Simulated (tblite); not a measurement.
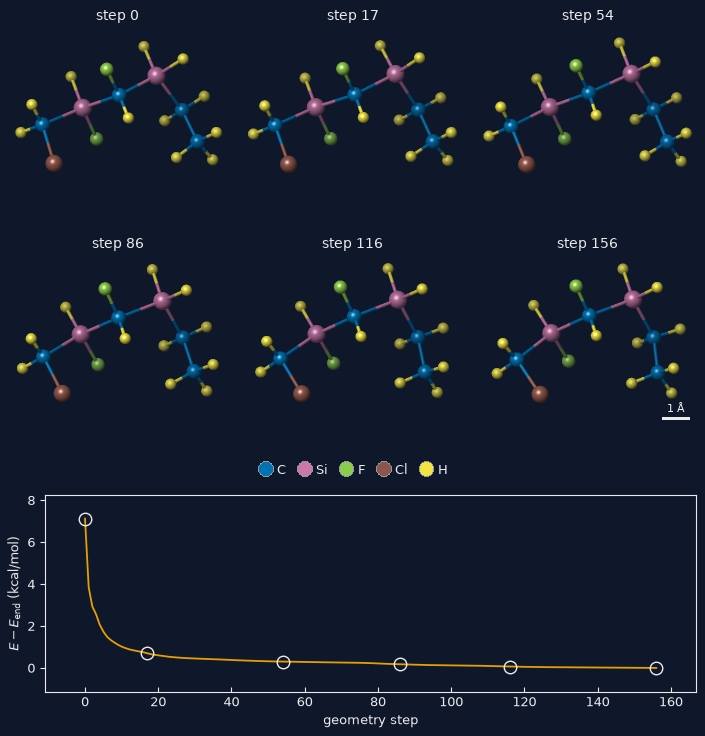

Frames of a relaxation of C4H11ClF2Si2, marked on the history of the run. A ball-and-stick model, seen at a tilt.

Method: GFN2-xTB geometry optimisation, gas phase in tblite 0.8.0. 

What happens along the run?

The Cl atom moves most after the best rigid fit: 0.60 Å. By element the largest moves are Cl 0.60 Å, H 0.59 Å, F 0.49 Å, C 0.37 Å, Si 0.29 Å. Near-neighbour distances that change, for instance: Si–Si 2.980 → 3.282 Å, C–Si 1.838 → 1.929 Å, C–Si 1.833 → 1.905 Å, C–Si 1.860 → 1.909 Å. Bond angles that change, for instance: Si–C–Si 108.6° → 117.8°, C–Si–H 112.5° → 107.1°, C–Si–H 106.1° → 111.5°. After 156 geometry steps the energy has fallen by 7.12 kcal/mol. From step 0 to 17: a Si atom moves most (0.16 Å), energy −6.42 kcal/mol. From step 17 to 54: an H atom moves most (0.20 Å), energy −0.40 kcal/mol. From step 54 to 86: F and Cl and H atoms move most (0.21 Å), energy −0.13 kcal/mol. From step 86 to 116: an H atom moves most (0.22 Å), energy −0.10 kcal/mol. From step 116 to 156: an H atom moves most (0.21 Å), energy −0.07 kcal/mol.

Cost: the GFN2-xTB geometry optimisation behind this (20 atoms in its input) took 1.4 s of wall time on one thread of Intel Xeon 6975P-C, with a peak memory of 0.18 GiB. The host was shared with other jobs.
